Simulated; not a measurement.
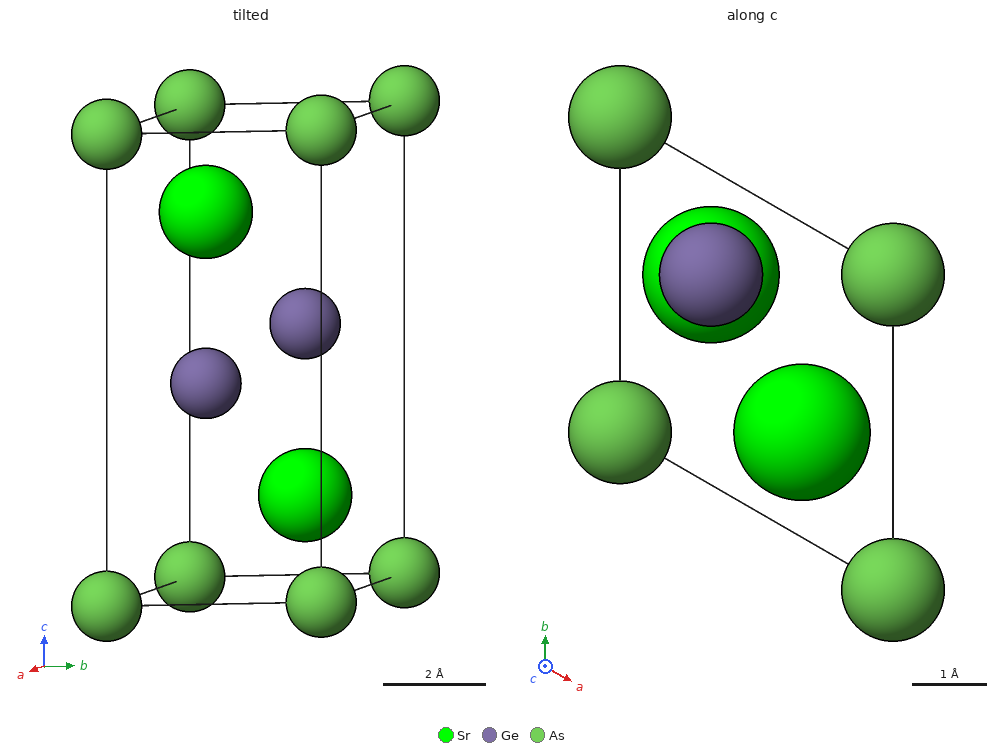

View slightly off an axis and along the c axis, drawn as a spheres-only model. One conventional unit cell is framed, with atoms on its boundary repeated.

Sr2Ge2As, space group P-3m1 (No. 164), a = 4.281 Å, b = 4.281 Å, c = 9.441 Å, α = 90.00°, β = 90.00°, γ = 120.00°. It goes back to a structure type filled with these elements by a generator (whether the compound takes this form wasn't checked). Earlier steps of the study, as a rule a relaxation of our own, may have changed the cell and positions, so they can lie some per cent off the listed ones. It was run through an electronic-structure code as a DFT input.

This one geometry was computed with an electronic-structure code (DFT, plane waves, PAW) at three levels of theory: PBE, r2SCAN and LDA.

Which level gives the highest pressure at this volume, and what does that say about its equilibrium volume?

Highest: PBE (0.0 GPa), which points to the largest equilibrium volume. Lowest, with the smallest volume: LDA (-3.3 GPa). Levels within 0.5 GPa of each other can't be told apart.

How does the band gap change with the level of theory?

All levels give a metal, though semilocal functionals underestimate gaps and can close a small one.

Collect the results in a table.

| level | cutoff (eV) | k-mesh of the run's cell | gap (eV) | pressure (GPa) |
| --- | --- | --- | --- | --- |
| PBE | 420 | 12×12×4 | metal | 0.0 |
| r2SCAN | 500 | 12×12×4 | metal | -0.8 |
| LDA | 420 | 12×12×4 | metal | -3.3 |

Gaps are taken on the k-mesh, the band path or extra points of each run.

Wall time of the runs with 5 atoms in the input: LDA single point, 64 s; PBE single point, 69 s; r2SCAN single point, 97 s. They ran on one thread of Intel Xeon 6975P-C (Granite Rapids). Launch command: `dft run input.yaml --threads 1 --pin off --max-ram 3072MiB --backend cpu --events-out ev --progress --plain --runs-dir out`. The times give a sense of scale, and aren't a controlled comparison. The hosts were shared with other jobs. The program was a development build.
